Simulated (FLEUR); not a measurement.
# Magnetic state of 1 ML Co on Pd(001), 1 substrate layers from several starts

Aim: find out whether 1 ML Co on Pd(001), 1 substrate layers carries moments, and which collinear order costs least.

Main program and level: FLEUR MaX-R8.1; LDA (VWN); all-electron FLAPW film, Dirac cores, scalar-relativistic bands.

### Step 1. Set-up

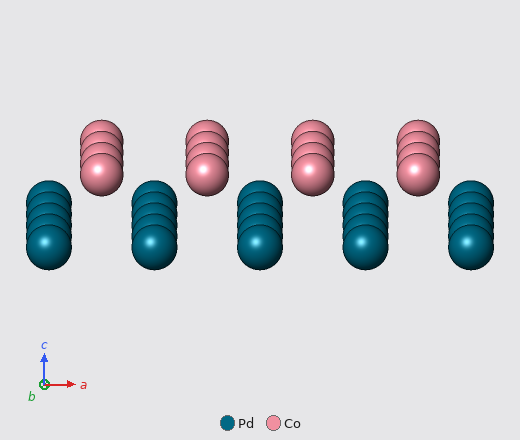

The starting structure, seen nearly edge on (palladium blue, cobalt pink). 4×4×1 cells are drawn. Some periodic images of atoms are drawn too.

The cell holds 2 atoms: 1 Pd and 1 Co. Its edges and angles: a = 2.753 Å, b = 2.753 Å, c = 15.763 Å, α = 90.0°, β = 90.0°, γ = 90.0°. Pseudomorphic film on a typed substrate lattice, hard-sphere layer spacings, unrelaxed. Vacuum lies along c.

Coordinates:

```
Pd Co
1.0
     2.75277    0.00000    0.00000
     0.00000    2.75277    0.00000
     0.00000    0.00000   15.76324
Pd Co
1 1
Direct
  0.00000 0.00000 0.44407
  0.50000 0.50000 0.55593
```

### Step 2. Order 1, typed as ferro +

The parallel start comes first: it shows whether parallel moments hold.

inpgen writes inp.xml from crystal.txt; cutoffs, mixing, functional, smearing and local orbitals are then set in the file. The k list default-1 (kpts.xml, not shown) is a Γ-centred 10×10×1 mesh; where the ranks do not divide the number of points, some are split in two of half the weight.

Input file inp.xml:

```
<?xml version="1.0" encoding="UTF-8" standalone="no"?>
<fleurInput fleurInputVersion="0.39">
   <comment>
      CoPd
   </comment>
   <calculationSetup>
      <cutoffs Kmax="3.6" Gmax="10.8" GmaxXC="10.8" numbands="0"/>
      <scfLoop itmax="120" minDistance="0.00002" maxIterBroyd="15" imix="Anderson" alpha="0.03" precondParam="0.0" spinf="2.0" sdNocoIR="T"/>
      <coreElectrons ctail="T" frcor="F" kcrel="0" coretail_lmax="0"/>
      <xcFunctional name="vwn" relativisticCorrections="F"/>
      <magnetism jspins="2"/>
      <soc l_soc="F" theta="0.0" phi="0.0" spav="F"/>
      <expertModes spex="0" secvar="F"/>
      <geometryOptimization l_f="F" forcealpha="1.0" forcemix="BFGS" epsdisp="0.00001" epsforce="0.00001"/>
      <ldaU l_linMix="F" mixParam="0.05" spinf="1.0"/>
   </calculationSetup>
   <cell>
      <bzIntegration valenceElectrons="33.0" mode="hist" fermiSmearingEnergy="0.00293995">
         <kPointListSelection listName="default-1"/>
         <xi:include xmlns:xi="http://www.w3.org/2001/XInclude" href="kpts.xml"> </xi:include>
      </bzIntegration>
      <xi:include xmlns:xi="http://www.w3.org/2001/XInclude" href="sym.xml"> </xi:include>
      <filmLattice scale="1.0" dVac="8.85" dTilda="11.35">
         <bravaisMatrixFilm>
            <row-1>    5.2019757148367676     0.0000000000000000</row-1>
            <row-2>    0.0000000000000000     5.2019757148367676</row-2>
         </bravaisMatrixFilm>
         <vacuumEnergyParameters vacuum="1" spinUp="-.25" spinDown="-.25"/>
         <vacuumEnergyParameters vacuum="2" spinUp="-.25" spinDown="-.25"/>
      </filmLattice>
   </cell>
   <atomSpecies>
      <species name="Palladium (Pd)" element="Pd" atomicNumber="46">
         <mtSphere radius="2.36" gridPoints="781" logIncrement="0.016"/>
         <atomicCutoffs lmax="8" lnonsphr="6"/>
         <electronConfig flipSpins="F">
            <coreConfig>(1s1/2) (2s1/2) (2p1/2) (2p3/2) (3s1/2) (3p1/2) (3p3/2) (4s1/2) (3d3/2) (3d5/2)</coreConfig>
            <valenceConfig>(4p1/2) (4p3/2) (5s1/2) (4d3/2) (4d5/2)</valenceConfig>
            <stateOccupation state="(5s1/2)" spinUp="0.500000" spinDown="0.500000"/>
            <stateOccupation state="(4d3/2)" spinUp="1.800000" spinDown="1.800000"/>
            <stateOccupation state="(4d5/2)" spinUp="2.700000" spinDown="2.700000"/>
         </electronConfig>
         <energyParameters s="5" p="5" d="4" f="4"/>
         <lo type="SCLO" l="1" n="4" eDeriv="0"/>
      </species>
      <species name="Cobalt (Co2.000" element="Co" atomicNumber="27">
         <mtSphere radius="2.36" gridPoints="781" logIncrement="0.016"/>
         <atomicCutoffs lmax="8" lnonsphr="6"/>
         <electronConfig flipSpins="F">
            <coreConfig>(1s1/2) (2s1/2) (2p1/2) (2p3/2)</coreConfig>
            <valenceConfig>(3s1/2) (3p1/2) (3p3/2) (4s1/2) (3d3/2) (3d5/2)</valenceConfig>
            <stateOccupation state="(3d3/2)" spinUp="1.5" spinDown="1.3"/>
            <stateOccupation state="(3d5/2)" spinUp="3.0" spinDown="1.2"/>
         </electronConfig>
         <energyParameters s="4" p="4" d="3" f="4"/>
         <lo type="SCLO" l="0" n="3" eDeriv="0"/>
         <lo type="SCLO" l="1" n="3" eDeriv="0"/>
      </species>
   </atomSpecies>
   <atomGroups>
      <atomGroup species="Palladium (Pd)">
         <filmPos label="                   1">.0000000000 .0000000000 -1.6660249149</filmPos>
         <force calculate="T" relaxXYZ="TTT"/>
      </atomGroup>
      <atomGroup species="Cobalt (Co2.000">
         <filmPos label="                   2">1.000/2.000 1.000/2.000 1.6660249149</filmPos>
         <force calculate="T" relaxXYZ="TTT"/>
      </atomGroup>
   </atomGroups>
   <output dos="F" band="F" slice="F">
      <bandDOS minEnergy="-.5*Htr" maxEnergy="0.5*Htr" sigma="0.015" storeEVData="T"/>
      <plotting iplot="0" polar="F">
         <plot TwoD="T" vec1="  1.0  0.0  0.0" vec2="  0.0  1.0  0.0" vec3="  0.0  0.0  1.0" zero="  0.0  0.0 -0.5" file="plot"/>
      </plotting>
      <moessbauerParams electricFieldGradient="F" isomerShift="F" coreHyperfine="F" valenceHyperfine="F"/>
   </output>
</fleurInput>
```

Input file crystal.txt:

```
CoPd
&input film=T cartesian=F /
2.75276700000  0.00000000000  0.00000000000
0.00000000000  2.75276700000  0.00000000000
0.00000000000  0.00000000000  1.00000000000
1.8897261246
1.0 1.0 1.0

2
46 0.00000000000  0.00000000000  -1.66602491487
27 0.50000000000  0.50000000000  1.66602491487 : 2.000

&kpt div1=10 div2=10 div3=1 gamma=T /
```

Launch:

```console
$ OMP_NUM_THREADS=1 inpgen -f crystal.txt > inpgen.log  # inp.xml is then edited as shown
$ OMP_NUM_THREADS=1 mpirun -n 4 fleur_MPI > fleur.log
```

The log of the run:

```text
Welcome to FLEUR        (www.flapw.de)
      MaX-Release 8.1          (www.max-centre.eu)

 ========== k-point set info ==========
 Selected k-point list: default-1
 k-point list type: mesh
 0 x 0 x 0
 Number of k points: 24

 ------------Calculation Setup---------------------------
 Number of MPI-tasks      :            4
 Number of PE/node        :            4
 Number of OMP-threads    :            1
 k-points in parallel     :            4
 pe's per k-point         :            1
 No of k-point loops      :            6
 Eigenvalue solver        :       lapack
 Number of basis functions:          268
 Approximate size of matrices (H+S) per k-point:         0.002 GB
 --------------------------------------------------------
 Iteration:     1   Distance:      48.66502861 me/bohr^3
 Iteration:     2   Distance:       9.38809246 me/bohr^3
 Iteration:     3   Distance:       9.13617536 me/bohr^3
 Iteration:     4   Distance:       7.21873532 me/bohr^3
 Iteration:     5   Distance:       6.47498974 me/bohr^3
 Iteration:     6   Distance:       6.36205820 me/bohr^3
 Iteration:     7   Distance:       5.12940787 me/bohr^3
 Iteration:     8   Distance:       4.28207270 me/bohr^3
 Iteration:     9   Distance:       1.92842930 me/bohr^3
 Iteration:    10   Distance:       2.08197408 me/bohr^3
 Iteration:    11   Distance:       1.83918726 me/bohr^3
 Iteration:    12   Distance:       1.77229585 me/bohr^3
 Iteration:    13   Distance:       0.42654623 me/bohr^3
 Iteration:    14   Distance:       0.47426550 me/bohr^3
 Iteration:    15   Distance:       0.06541701 me/bohr^3
 Iteration:    16   Distance:       0.06427504 me/bohr^3
 Iteration:    17   Distance:       0.04652073 me/bohr^3
 Iteration:    18   Distance:       0.04611637 me/bohr^3
 Iteration:    19   Distance:       0.01944468 me/bohr^3
 Iteration:    20   Distance:       0.01004910 me/bohr^3
 Iteration:    21   Distance:       0.00942677 me/bohr^3
 Iteration:    22   Distance:       0.00447967 me/bohr^3
 Iteration:    23   Distance:       0.00113448 me/bohr^3
 Iteration:    24   Distance:       0.00089315 me/bohr^3
 Iteration:    25   Distance:       0.00065751 me/bohr^3
 Iteration:    26   Distance:       0.00016109 me/bohr^3
 Iteration:    27   Distance:       0.00016477 me/bohr^3
 Iteration:    28   Distance:       0.00006278 me/bohr^3
 Iteration:    29   Distance:       0.00001148 me/bohr^3

 ********************************************************************
 Run finished successfully
 Stop message:
   all done
 ********************************************************************

--- out.xml (last complete iteration) ---
<iteration numberForCurrentRun="   29" overallNumber="   29">
         [... left out ...]
         <bandgap value="0.0273841275" units="eV"/>
         <sumValenceSingleParticleEnergies value="-38.1792203248" units="Htr"/>
         <FermiEnergy value="-0.1826764942" units="Htr"/>
         <valenceDensity>
            <mtCharges spin="1">
               <mtCharge atomType="1" total="7.3738497" s="0.1503396" p="3.0670849" d="4.1446384" f="0.0091509"/>
               <mtCharge atomType="2" total="8.9535442" s="1.1985859" p="3.1199027" d="4.6232770" f="0.0087393"/>
            </mtCharges>
            <mtCharges spin="2">
               <mtCharge atomType="1" total="7.0496759" s="0.1566289" p="3.0733354" d="3.8087613" f="0.0085735"/>
               <mtCharge atomType="2" total="6.8639250" s="1.1915378" p="3.1237365" d="2.5372599" f="0.0084608"/>
            </mtCharges>
            <spinDependentCharge spin="1" total="17.6905344" interstitial="1.2631722" mtSpheres="16.3273938" vacuum1="0.0450672" vacuum2="0.0549012"/>
            <spinDependentCharge spin="2" total="15.3094659" interstitial="1.2937072" mtSpheres="13.9136009" vacuum1="0.0519953" vacuum2="0.0501625"/>
            <totalCharge value="33.0000002898"/>
         </valenceDensity>
         [... left out ...]
         <allElectronCharges>
            <spinDependentCharge spin="1" total="37.6905344" interstitial="1.2642589" mtSpheres="36.3263020" vacuum1="0.0450672" vacuum2="0.0549062"/>
            <spinDependentCharge spin="2" total="35.3094659" interstitial="1.2948010" mtSpheres="33.9125020" vacuum1="0.0519953" vacuum2="0.0501676"/>
            <totalCharge value="73.0000002677"/>
         </allElectronCharges>
         <magneticMomentsInMTSpheres units="muBohr">
            <globalMagMoment atomType="1" vec="0.00000   0.00000   0.32418"/>
            <localMagMoment atomType="1" vec="0.00000   0.00000   0.32418"/>
            <globalMagMoment atomType="2" vec="0.00000   0.00000   2.08962"/>
            <localMagMoment atomType="2" vec="0.00000   0.00000   2.08962"/>
         </magneticMomentsInMTSpheres>
         <moessbauerParams unitsHFF="kG" unitsIS="e/bohr^3" unitsEFG="Htr/bohr^2">
         </moessbauerParams>
         <totalEnergy value="    -6433.4123233283" units="Htr">
            <sumOfEigenvalues value="    -3849.2054330269">
               <coreElectrons value="-3811.0262127021"/>
               <valenceElectrons value="-38.1792203248"/>
            </sumOfEigenvalues>
            <densityCoulombPotentialIntegral value="-10263.9151907525"/>
            <densityEffectivePotentialIntegral value="-10524.4816689571"/>
            <chargeDenXCDenIntegral value="-196.6209688262"/>
            <FockExchangeEnergyValence value="0.0000000000"/>
            <FockExchangeEnergyCore value="0.0000000000"/>
            <atomTypeDependentContributions atomType="1">
               <electronNucleiInteractionDifferentMTs value="6098.9219114323"/>
               <MadelungTerm value="-11.4414521848"/>
            </atomTypeDependentContributions>
            <atomTypeDependentContributions atomType="2">
               <electronNucleiInteractionDifferentMTs value="1665.0739975033"/>
               <MadelungTerm value="-4.6726339356"/>
            </atomTypeDependentContributions>
            <tkbTimesEntropy value="0.0026029034"/>
            <freeEnergy value="-6433.4149262317"/>
            <extrapolationTo0K value="-6433.4136247800"/>
         </totalEnergy>
         <densityConvergence units="me/bohr^3">
            <chargeDensity spin="1" distance="0.0000079438"/>
            <chargeDensity spin="2" distance="0.0000055083"/>
            <overallChargeDensity distance="0.0000074289"/>
            <spinDensity distance="0.0000114762"/>
         </densityConvergence>
      </iteration>
```

Elapsed: 19 s, on 4 MPI ranks of Intel Xeon 6975P-C (Granite Rapids), shared host; peak memory 0.27 GiB.

Spin moment in the muffin-tin sphere by atom:

```tsv
atom	spin moment in the muffin-tin sphere (μB)
Pd1	0.32
Co2	2.09
```

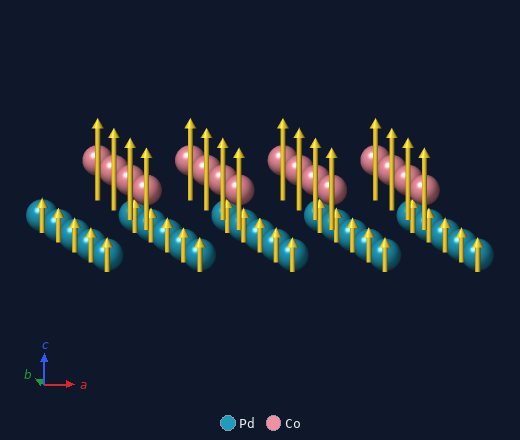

Spin moment in the muffin-tin sphere as arrows, the longest 2.09 μB. Up and down stand for the sign. Arrows give size and sign along the axis of quantisation, drawn up and down the page. Each arrow also spans its atom, so small moments look longer than they are. 4×4×1 cells are drawn. Some periodic images of atoms are drawn too.

This step gave:

```
free energy                                                       : -175062.1384 eV
program's band gap on this mesh (in a metal only a level spacing) : 0.02738 eV
magnetization                                                     : 2.381 μB
final state                                                       : ferromagnetic
```

After 29 cycles the largest moment stands at 2.09 μB.

(Part 1 of 3 ends here.)

[Logs and program files are shortened in this print: banners, set-up blocks, solver, clock and traceback lines can be left out without a mark of their own.]

[Logs are printed without paths, hosts, clocks, repeated set-up lines and the standing remarks that a program may print on its own settings, such as how far it seeks lower states.]

[Hosts, paths, dates, database ids (printed as entryN), source tags and the programs' standing remarks are cut or masked in the printed files.]

[Where a cell is said to come from a database of computed structures, the database is the Materials Project.]
